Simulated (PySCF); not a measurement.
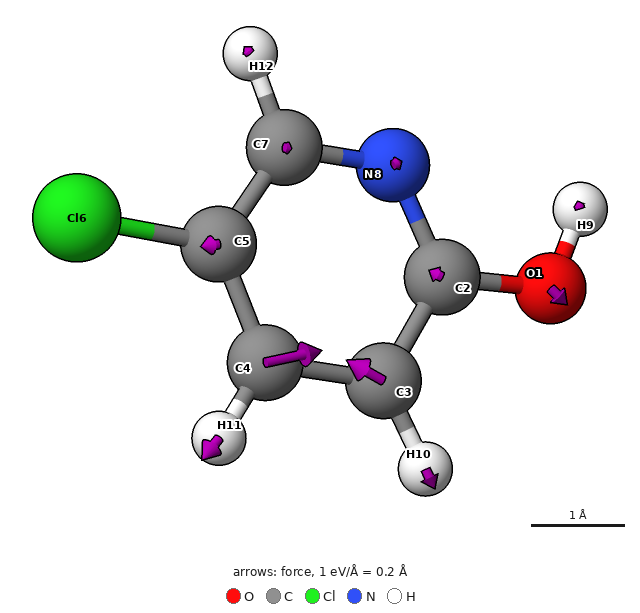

Starting geometry of C$_{5}$H$_{4}$ClNO with the computed forces as purple arrows. The picture is a ball-and-stick view, seen at a tilt.

The start comes from GFN2-xTB. Its atoms were then displaced at random by about 0.01 Å.

These are results of PBE0-D3(BJ)/def2-SVP geometry optimisation, gas phase (PySCF), not measurements. 

Is this structure relaxed? If not, where do the atoms go?

Answer. It isn't relaxed: the largest force vector, on C4, is 3.65 eV/Å. The final displacements follow the starting forces only in part (cosine between the two patterns 0.73). C4 moves most after the best rigid fit: 0.037 Å. Largest moves by element: C 0.037 Å, O 0.035 Å, H 0.029 Å, N 0.027 Å, Cl 0.017 Å. Among the contacts that change: C3–C4 1.432 → 1.384 Å, C4–H11 1.048 → 1.092 Å, C3–H10 1.058 → 1.091 Å, O1–C2 1.315 → 1.336 Å. Bond angles that change, for instance: C2–O1–H9 110.5° → 106.0°, C5–C4–H11 123.3° → 120.0°, C4–C5–C7 121.0° → 118.7°. Over 5 geometry steps the energy falls by 3.83 kcal/mol. Cost: 37 s on 1 thread of Arm Neoverse V2, on a shared host.
